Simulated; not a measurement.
# InSe/InSe (GaSe type bilayer): the gap up the ladder of methods, part 2 of 2

Aim: the gap of InSe/InSe (GaSe type bilayer) at several levels of theory on one structure, with the time that each takes.

Density functionals, hybrids and G0W0, plane waves, PAW. Known limits of the many-body steps: finite bands, screening cutoff and k mesh; no spin-orbit coupling in G0W0; d shells not analysed.

So far. Step 3 (PBEsol+SOC on the 6×6×1 mesh): Over mesh and listed points the gap is 1.105 eV, from k = (0.067, 0.067, 0.000) to k = Γ. The least direct gap found is 1.192 eV, at k = Γ. On the 6×6×1 mesh alone the same run gives 1.160 eV, so that mesh misses an edge of PBEsol+SOC: 1.160 − 1.105 = +0.055 eV. PBEsol+SOC against PBEsol: 1.105 − 1.125 = −0.020 eV, with the same mesh, set of files (read in its fully relativistic form for the spin-orbit run) and cutoff, and both edges at the same k points.

### Step 5. G0W0@PBEsol, 6×6×1 mesh, 1103 empty bands, screening to 80 eV, PAW set soft_1 files

G0W0 replaces the xc potential by a self-energy built once from the orbitals of the start. Levels are corrected in the window of bands that the input names, at points of the mesh.

This step: G0W0 on PBEsol, plane waves, PAW; PAW set soft_1.

The input, input.yaml:

```yaml
crystal:
  lattice:
    - [3.9571502013, 0.0, 0.0]
    - [-1.9785751006, 3.4269926009, 0.0]
    - [0.0, 0.0, 50.1]
  atoms:
    - { symbol: In, position: [0.3333333333, 0.6666666667, 0.446724869] }
    - { symbol: In, position: [0.3333333333, 0.6666666667, 0.3917908252] }
    - { symbol: Se, position: [0.6666666667, 0.3333333333, 0.472484368] }
    - { symbol: Se, position: [0.6666666667, 0.3333333333, 0.3659191446] }
    - { symbol: In, position: [0.6666666667, 0.3333333333, 0.6082105793] }
    - { symbol: In, position: [0.6666666667, 0.3333333333, 0.553272518] }
    - { symbol: Se, position: [0.0, 0.0, 0.6340808554] }
    - { symbol: Se, position: [0.0, 0.0, 0.5274798219] }
  periodic: [true, true, false]
kpoints:
  mp_grid: { grid: [6, 6, 1] }
hamiltonian:
  xc: pbesol
  pseudopotentials: { kind: paw, paw: { folder: soft_1 }, xc_functional: pbe }
scf:
  occupations: { method: fixed }
  convergence: { dr2_threshold: 1.0e-10 }
gw:
  n_empty_bands: 1103
  ecut_chi: 80.0
  qp_bands: [v2, c2]
  qp_kpoints: band_edges
  screening: { model: contour_deformation }
```

The run is started by

```sh
$ dft run input.yaml --threads 2 --pin off --max-ram 92160MiB --backend cuda --events-out ev --progress --plain --runs-dir out --devices 1 --max-vram 13GiB
```

Numbers of over 12 decimals in the logs are rounded to 6 here.

Output:

```text
GPUs: using 1 of 1 available (devices: 1).
[...]
GPU FFT provider: cuFFT
GPU libraries: cuBLAS 13.8.2, cuFFT 12.4.0, cuSOLVER 12.3.4
Crystal: 8 atoms, lattice volume = 679.412 Å³
Basis set: ecut = 420 eV, 13463 PW (Γ)
Bands: 70, of which v1, the nominal top of the filled ones, is band 58 counted from 1 (57 counted from 0)
Symmetry: 6 space group operations
[...]
k-points: 7 of 36 (time reversal used)
[...]
2    60     -3.4769    -9.2244    -3.4349   -13.1618  0.7706    -2.9688    -2.9744  root
[...]
6    57     -7.1524   -14.9600     1.3334   -13.0416  0.7489    -7.7483    -7.7374  root
     6    58     -6.9217   -15.6737     1.4417   -13.6749  0.7469    -7.4869    -7.4787  root
     6    59     -3.6496    -7.3079    -3.2405   -10.8651  0.7764    -3.3309    -3.3329  root
     6    60     -3.5263    -7.3022    -3.2353   -10.8507  0.7748    -3.2110    -3.2131  root
[key lines of the parts left out:]
SCF converged after 15 iterations
Free energy (F): -43802.498707 eV
Fermi energy:    -5.643008 eV
```

The job ended after 2.2 min (1 × NVIDIA H100 80GB HBM3 (shared by 6 runs) with 2 threads of AMD EPYC 7R13 (Zen 3), shared host; peak memory 4.8 GiB).

This step gave:

```
bands summed                                    : 1161
plane waves in the screening matrix             : 1051
G0W0 gap over the corrected points              : 2.086 eV
k of the valence top                            : 0, 0, 0
k of the conduction bottom                      : 0, 0, 0
starting gap on the mesh                        : 1.175 eV
Z at the valence top                            : 0.7532
Z at the conduction bottom                      : 0.7771
least direct G0W0 gap over the corrected points : 2.086 eV
```

Over 6 of 7 irreducible mesh points the G0W0 gap is 2.086 eV, direct, at k = Γ. The PBEsol gap of this run on the mesh is 1.175 eV. Other states bound it: the two that bound the G0W0 gap lie 1.231 eV apart in PBEsol, so state for state the correction is 2.086 − 1.231 = +0.855 eV, while gap against gap it is 2.086 − 1.175 = +0.911 eV. The program's warnings for this run: eigensolver not converged.

### Step 6. The ladder

Each gap is the least one over the points named; times are wall times on shared hosts, not benchmarks. A G0W0 time includes the run's own self-consistent start. Runs with listed points see these and the mesh alone, so an edge that moves elsewhere is missed. Rows marked * are further runs, not shown as steps, whose inputs differ from the G0W0 step on the same start in the columns given; solver thresholds can differ too.

| level | mesh | files, cutoff | bands summed, screening | points | gap (eV) | valence top | conduction bottom | least direct gap (eV) | time |
| --- | --- | --- | --- | --- | --- | --- | --- | --- | --- |
| PBEsol | 6×6×1 | soft_1 PAW, 420 eV | - | mesh and path | 1.125 | (0.067, 0.067, 0.000) | Γ | 1.231 | 13 s |
| PBEsol+SOC | 6×6×1 | soft_1 PAW, 420 eV | - | mesh and listed points | 1.105 | (0.067, 0.067, 0.000) | Γ | 1.192 | 12 s |
| HSE06 | 6×6×1 | soft_1 PAW, 420 eV | - | mesh and listed points | 1.960 | (0.067, 0.067, 0.000) | Γ | 2.028 | 1.8 min |
| G0W0@PBEsol* | 6×6×1 | soft_1 PAW, 420 eV | 508, 44 eV | 6 of 7 irreducible mesh points | 2.051 | (0.000, 0.167, 0.000) | Γ | 2.069 | 75 s |
| G0W0@PBEsol | 6×6×1 | soft_1 PAW, 420 eV | 1161, 80 eV | 6 of 7 irreducible mesh points | 2.086 | Γ | Γ | 2.086 | 2.2 min |

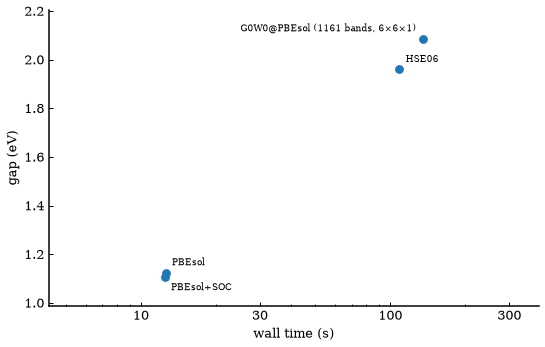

Gap against wall time for the runs shown as steps.

### Step 7. Summary of results

* PBEsol, over mesh and path: 1.125 eV
* PBEsol+SOC, over mesh and listed points: 1.105 eV
* HSE06, over mesh and listed points: 1.960 eV
* G0W0@PBEsol (1161 bands, 6×6×1), over 6 of 7 irreducible mesh points: 2.086 eV
* known limits: finite bands, screening cutoff and k mesh; no spin-orbit coupling in G0W0; d shells not analysed

The rows run from 1.105 eV (PBEsol+SOC) to 2.086 eV (G0W0@PBEsol (1161 bands, 6×6×1)). They differ in bands and screening cutoff of G0W0 and the points over which the gap was sought as well as in level, so only pairs that share these are like for like. PBEsol+SOC against PBEsol: 1.105 − 1.125 = −0.020 eV, with the same mesh, set of files (read in its fully relativistic form for the spin-orbit run) and cutoff, and both edges at the same k points. The spin-orbit run sees mesh and listed points alone, so its gap is an upper bound: the coupling can move an edge off these points, the more so as this crystal has no centre of inversion, and the change over the zone, its sign included where it is small, is not known. HSE06 against PBEsol: 1.960 − 1.125 = +0.835 eV, with the same mesh, files and cutoff, and both edges at the same k points. G0W0@PBEsol (1161 bands, 6×6×1) moves the gap of its own start on the mesh by 2.086 − 1.175 = +0.911 eV, with other states at the edges (they lie 1.231 eV apart at the start). Over mesh and path, PBEsol puts the valence top at k = (0.067, 0.067, 0.000), where no G0W0 correction was computed. The G0W0 gap over the whole zone is therefore not known from this run; at its settings it can only be equal to or under the 2.086 eV found, and no correction is carried over from another point. For the start itself the gap is 1.125 eV over mesh and path and 1.175 eV on the mesh of the G0W0 run. What spin-orbit coupling does to the G0W0 levels was not computed, so no sum with the G0W0 gap is formed. For G0W0@PBEsol: from 508 bands and 44 eV to 1161 bands and 80 eV the gap moves by 2.086 − 2.051 = +0.035 eV; bands and screening cutoff rise together, so their parts are not told apart. The states that bound the gap change along the series, so no limit is drawn and it is not known. For G0W0@PBEsol (1161 bands, 6×6×1): the program's warnings for this run: eigensolver not converged. The G0W0 runs are scalar-relativistic. One-shot GW is known to converge slowly in bands for compounds with shallow d shells. The cell holds In; the filling of the d shell and its place against the gap were not analysed here. No pair of G0W0 runs that differ in the mesh alone is shown (6×6×1 is a supercell whose nearest images lie 24 Å apart), so the error from the mesh is not known here. G0W0 is shown with one set of atomic data (soft_1 PAW), so the error from the files is not known here.

[Paths, hosts, dates, memory and timing lines, banners, echoed tables and standing remarks are left out of the program output.]

[Logs are printed without paths, hosts, clocks, repeated set-up lines and the standing remarks that a program may print on its own settings, such as how far it seeks lower states.]

[Runs of the session that timed out or met a known fault of the program may be left out.]

[Cells called generated may have been cut or substituted from an entry of the Crystallography Open Database or the Materials Project.]

[Hosts, paths, dates, database ids (printed as entryN), source tags and the programs' standing remarks are cut or masked in the printed files.]
